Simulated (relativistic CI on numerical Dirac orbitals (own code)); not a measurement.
Run report: Ds³⁹⁺, relativistic CI calculation

Ds³⁹⁺. Computed at this level: Dirac-Coulomb-Breit CI, KLI orbitals optimised for each configuration, model QED (radiative potential, 1s self-energy scaled to tabulated hydrogen-like ionisation energies) (relativistic CI on numerical Dirac orbitals, in-house).

**Key numbers**

- outcome: converged
- lowest level: 5p⁶ 5d³ [(5d₃/₂)³] J = 3/2
- first excited level: 5p⁶ 5d³ [(5d₃/₂)² 5d₅/₂] J = 5/2, 268,138 cm⁻¹
- levels computed: 450
- SCF iterations: 57
- hardware: 1 CPU thread, shared host
- wall time: 0.65 s

**Notes**

Limits: only lines among the lowest 40 of 450 levels are drawn, so those from 5p⁵ 5d⁴ are incomplete.

**Input**
```
atom Ds  Z=110  charge=39  electrons=71
nucleus A=282  rms_radius_fm=6.0522
hamiltonian dirac-coulomb  breit=on  qed=on  c_scale=1
orbitals kli  potential=per-configuration
slater_scale 1
correlation none
mixing on
configurations
  [Xe] 4f14 5d3
  [Xe] 4f14 5d 6s2
  [Xe] 4f14 5d2 5f
  [Xe] 4f14 5d2 6s
  [Kr] 4d10 4f14 5s2 5p5 5d4
  [Xe] 4f14 5d 5f2
  [Xe] 4f14 5d2 6p
end
```

The program writes its results to a structured record and prints no log; tables and figures of this report are taken from that record.

**The lowest 20 levels**

```tsv
Configuration	Level	E (eV)	LS purity (%)	Landé g	Lifetime (s; – stable or not computed)
5p⁶ 5d³	[(5d₃/₂)³] J = 3/2	0	42	0.751	–
5p⁶ 5d³	[(5d₃/₂)² 5d₅/₂] J = 5/2	33.24	79	1.063	2.4×10⁻⁶
5p⁶ 5d³	[(5d₃/₂)² 5d₅/₂] J = 3/2	34.97	38	1.162	3.0×10⁻⁶
5p⁶ 5d³	[(5d₃/₂)² 5d₅/₂] J = 1/2	36.82	56	1.789	8.0×10⁻⁶
5p⁶ 5d³	[(5d₃/₂)² 5d₅/₂] J = 7/2	37.01	50	1.037	6.0×10⁻⁴
5p⁶ 5d³	[(5d₃/₂)² 5d₅/₂] J = 9/2	37.05	49	1.031	2.2×10³
5p⁶ 5d³	[(5d₃/₂)² 5d₅/₂] J = 5/2	44.63	50	1.216	3.1×10⁻⁵
5p⁶ 5d³	[5d₃/₂ (5d₅/₂)²] J = 7/2	69.41	71	1.138	1.4×10⁻⁶
5p⁶ 5d³	[5d₃/₂ (5d₅/₂)²] J = 9/2	71.33	49	1.134	2.3×10⁻⁶
5p⁶ 5d³	[5d₃/₂ (5d₅/₂)²] J = 3/2	72.34	40	1.102	1.2×10⁻⁶
5p⁶ 5d³	[5d₃/₂ (5d₅/₂)²] J = 1/2	73.36	56	1.540	1.8×10⁻⁶
5p⁶ 5d³	[5d₃/₂ (5d₅/₂)²] J = 5/2	73.63	47	1.330	2.2×10⁻⁶
5p⁶ 5d³	²H₁₁/₂	74.67	100	1.087	6.0×10⁻⁶
5p⁶ 5d³	[5d₃/₂ (5d₅/₂)²] J = 5/2	77.02	44	1.081	3.7×10⁻⁶
5p⁶ 5d³	[5d₃/₂ (5d₅/₂)²] J = 7/2	77.12	75	1.082	4.7×10⁻⁶
5p⁶ 5d³	[5d₃/₂ (5d₅/₂)²] J = 3/2	83.30	83	0.864	2.7×10⁻⁶
5p⁶ 5d³	[(5d₅/₂)³] J = 9/2	107.4	48	1.176	1.2×10⁻⁶
5p⁶ 5d³	[(5d₅/₂)³] J = 3/2	111.3	45	1.166	1.2×10⁻⁶
5p⁶ 5d³	[(5d₅/₂)³] J = 5/2	114.4	57	1.177	1.0×10⁻⁶
5p⁵ 5d⁴	[(5p₃/₂)³] J = 3/2	159.5	20	1.418	6.3×10⁻¹¹
```

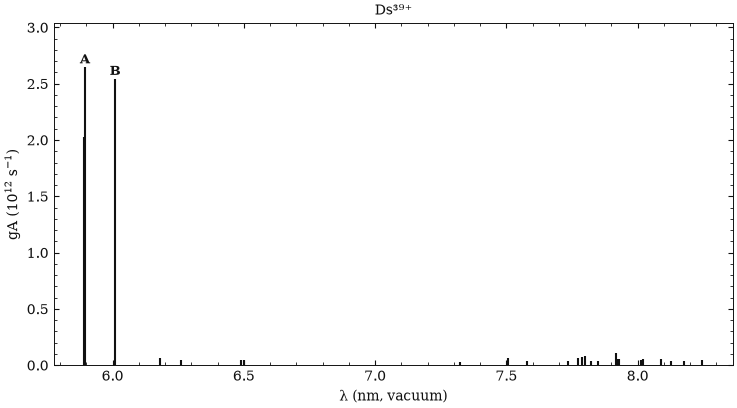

*The stronger electric dipole lines (weighted rates gA) for Ds³⁹⁺.*

A: 5p⁵ 5d⁴ [(5p₃/₂)³ (5d₃/₂)³ 5d₅/₂] J = 3/2 → 5p⁶ 5d³ [(5d₃/₂)³] J = 3/2, 5.895 nm, gA = 2.6×10¹² s⁻¹; B: 5p⁵ 5d⁴ [(5p₃/₂)³ (5d₃/₂)³ 5d₅/₂] J = 5/2 → 5p⁶ 5d³ [(5d₃/₂)³] J = 3/2, 6.010 nm, gA = 2.5×10¹² s⁻¹. The strongest, A, lies in the soft X-ray region.
